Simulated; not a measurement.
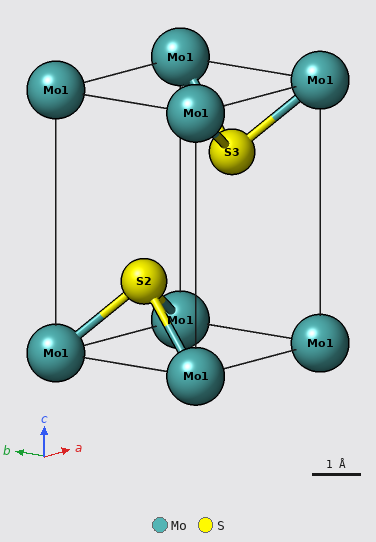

**Figure 1.** The input geometry (ball-and-stick view of the cell of the calculation, seen at an oblique angle; atoms are numbered from 1 in the order of the input).

**MoS2: single-point calculation**

The run: single-point calculation of MoS2 (P-3m1, 3 atoms in the cell). Method and program: DFT, PBE, plane waves, PAW, no spin polarisation.

The structure was built on a prototype by a generator. The run did not end well. The geometry comes from this level: r2scan-rvv10. Figures and captions count atoms from 1; the log counts them from 0 in places.

## Input
```yaml
crystal:
  lattice:
    - [3.2202374436, 0.0, 0.0]
    - [-1.6101187218, 2.7888074324, 0.0]
    - [0.0, 0.0, 5.9450268531]
  atoms:
    - { symbol: Mo, position: [0.0, 0.0, 0.0] }
    - { symbol: S, position: [0.3333333333, 0.6666666667, 0.2600310815] }
    - { symbol: S, position: [0.6666666667, 0.3333333333, 0.7399689185] }
kpoints:
  mp_grid: { grid: [6, 6, 4] }
hamiltonian:
  xc: pbe
scf:
  occupations: { method: fermi_dirac, width: 0.02 }
  n_extra_bands: 4
  max_iter: 5
output:
  forces: true
  stress: true
  eigenvalues: true
```

Launch command:
```bash
dft run input.yaml --threads 4 --pin off --max-ram 3686MiB --backend cpu --events-out ev --progress --plain --runs-dir out
```

## The program's output
```
scf.n_extra_bands = 4 over 13 filled bands (N_el = 26.0): the run solves 17 bands
Engine: dft, x86_64-unknown-linux-gnu
Pseudopotentials: kind: paw
Pseudopotential: Mo, paw, valence charge 14, recommended cutoff 420 eV (normal), Mo.paw
Pseudopotential: S, paw, valence charge 6, recommended cutoff 420 eV (normal), S.paw
Functional definition: PBE
  parameter kappa = 0.804
  parameter beta = 0.06672455060314922
  exchange = pbe_x(kappa = kappa, mu = beta*pi^2/3)
  correlation = pbe_c(beta = beta)
Crystal: 3 atoms, lattice volume = 53.390 Å³
Basis set: ecut = 420 eV, 1063 PW (Γ), exchange–correlation on 48×48×80 points (8 copies of the dense FFT grid, shifted against one another)
Bands: 17, of which v1, the nominal top of the filled ones, is band 13 counted from 1 (12 counted from 0)
Symmetry: 12 space group operations
Space group: P-3m1 (ITA 164), of the structure as read, at distance tolerance 3.8e-5 Å
k-points: 24 of 144
Non-local potential: Mo, projectors of the file, l = 0: 3, l = 1: 2, l = 2: 2, l = 3: 1
Non-local potential: S, projectors of the file, l = 0: 2, l = 1: 2, l = 2: 2
PAW form: soft (Blöchl's): semilocal exchange-correlation on the pseudo side does not see the compensation charge
PAW one-centre angular grid: Mo, 590 points (default); XC on 64 Gauss nodes
PAW one-centre angular grid: S, 110 points (default); XC on 64 Gauss nodes
Initial density: superposition of atomic densities (neutral atoms: chi_scale 0, normalization atom), corrected by the library's trained network
Initial wavefunctions: pseudopotential atomic-orbital guess
Functional: x = pbe(κ = 0.804, μ = 0.2195149727645171), c = pbe(β = 0.06672455060314922)
SCF iter   1: F=—  HF=-6761.970223 eV  |F-HF|=—  |Δ(HF+E_count)|=         —  Δρ=6.36e-3  dr2=3.14e-2  ethr=1.77e-3  ⟨swp⟩=6.0  Hψ=2247  notcnv=0
preconditioner: auto → none  [insulator: Δε(μ)=0.241 eV  Ē_g=7.904 eV  σ=0.020 eV  W_gap=0.84  n_scr=10 (ndim 8)  ℏωp=21.6 eV  f_vac=0.008  D(μ)=0.58/eV (n_scr^D=2)  ε∞_Penn≈8.4]
SCF iter   2: F=—  HF=-6761.965480 eV  |F-HF|=—  |Δ(HF+E_count)|=   4.74e-3  Δρ=2.06e-3  dr2=1.85e-3  ethr=1.21e-4  ⟨swp⟩=2.1  Hψ=709  notcnv=0  defer=2
SCF iter   3: F=—  HF=-6761.965617 eV  |F-HF|=—  |Δ(HF+E_count)|=   1.37e-4  Δρ=7.53e-4  dr2=4.96e-4  ethr=7.13e-6  ⟨swp⟩=3.0  Hψ=2392  notcnv=0
SCF iter   4: F=—  HF=-6761.965643 eV  |F-HF|=—  |Δ(HF+E_count)|=   2.53e-5  Δρ=2.59e-4  dr2=2.24e-5  ethr=1.91e-6  ⟨swp⟩=2.8  Hψ=2046  notcnv=0
SCF iter   5: F=—  HF=-6761.965633 eV  |F-HF|=—  |Δ(HF+E_count)|=   9.32e-6  Δρ=2.12e-5  dr2=1.17e-7  ethr=8.63e-8  ⟨swp⟩=1.3  Hψ=1151  notcnv=0
```

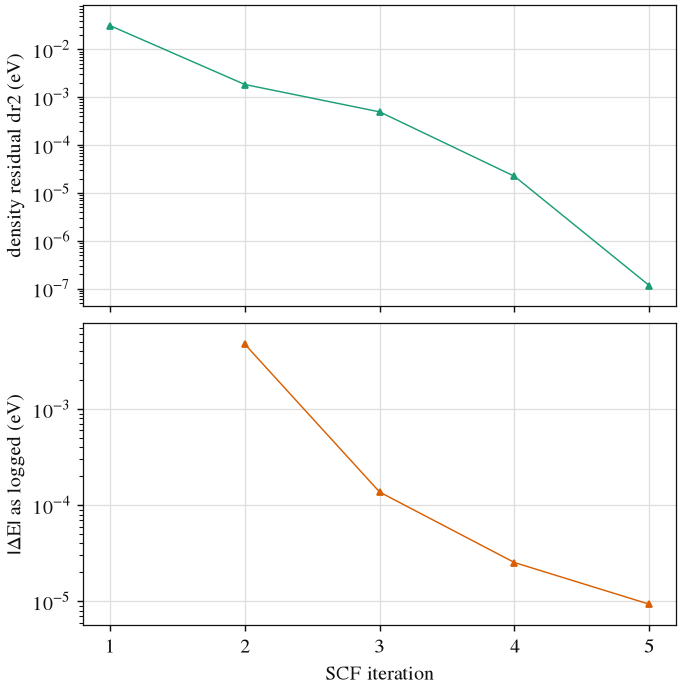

**Figure 2.** Convergence of the self-consistent field: density residual dr2 and size of the energy change against the SCF iteration. The residual wanders between about 10⁻⁷ and 0.03 in the later steps with no lasting fall.

```
Error: did not converge after 5 iterations: dr2 = 1.17e-7 (threshold 1.00e-7), under the density mixer `msr1`, which `scf.mixing.algorithm: auto` chose by the deck's other keys (type `scf.mixing.algorithm: msr1` to keep it); raise `scf.max_iter`, which need not help a stalled SCF, or adjust the mixing (`scf.mixing`) or, under a smearing, its width (`scf.occupations.width`, in either direction: another width is another result); this SCF holds its density and magnetisation to the symmetry operations that it keeps, and cannot end on a state that breaks one of them: if the state sought breaks one, re-run with `crystal.symmetry.detect: false`, without `crystal.symmetry.time_reversal: true`, on a non-collinear deck whose state breaks time reversal, with `crystal.symmetry.time_reversal: false` beside it (there exact exchange or a DFT+U term alone can polarise the run; a magnetic state wants starting moments), where the deck allows it (that run may end on another state, and need not converge either); this run sums exchange and correlation on more points than the dense box has (`basis.xc_grid`), where a deck that converges on the dense box may not converge: try another level (where the key is left out runs that use forces, runs that use the stress, dielectric runs by a finite field, finite-displacement phonons, runs of phonons.displacement_patterns under a GGA or a meta-GGA, phonons by method: dfpt, dielectric runs by the response, runs on support functions, runs on PAW files under a meta-GGA or a hybrid on one, runs at kind: all_electron or under a hybrid on a GGA, runs under a text's formulas of a gradient, and runs on PAW files that evaluate rPW86 or Becke's exchange or LYP's correlation can take a finer level, which can go by the root key accuracy; a number is taken as typed), or, where it is served, `1`, the dense box, on which forces and the stress change with where the atoms sit on the grid; a lower level also moves a field's Born charges, by the response (dielectric, § Limitations, in the input reference) or by a finite field; under a meta-GGA, try another mixer (`scf.mixing.algorithm: anderson` or `broyden`); mind that the stability of the state on which such a run converges can go unchecked at the default of `scf.lower_state_search`; see `basis.xc_grid`, Limitations — the other mixer that `auto` picks from is left to try (`scf.mixing.algorithm: broyden`); it can need more iterations, either can converge an SCF that the other leaves open, and the two can end on different states; the input reference at `scf.mixing.algorithm` says more, and from which start to try it
```

## What the run reported

| quantity | value |
| --- | --- |
| outcome | not converged |
| space group (tolerance 0.01 Å) | P-3m1 (164) |
| hardware | 4 threads of an x86-64 CPU, shared host |
| peak memory | 0.33 GiB |

Some settings of this run were drawn to be unusual or wrong. The run did not converge. Its last values are not results.

Timing: the run behind this (3 atoms in its input) lasted 0.5 s of wall time on 4 threads (processor not recorded). The program was a development build.
